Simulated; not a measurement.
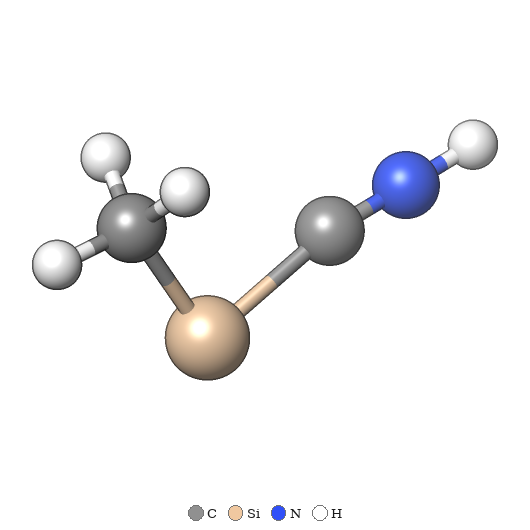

Charge +1, singlet. Computed geometry: PBE0-D4/def2-TZVP optimisation. No frequency run is at hand to confirm it as a minimum. Properties computed with RKS PBE-D4/def2-TZVPP.

### Give the dispersion correction at this level.

−12.5 kJ/mol.

Run time: the PBE-D4/def2-TZVPP run behind this (8 atoms in its input) took 1.6 s of wall time on 2 threads of AMD EPYC 7R43. The host was shared, and the program was a development build.
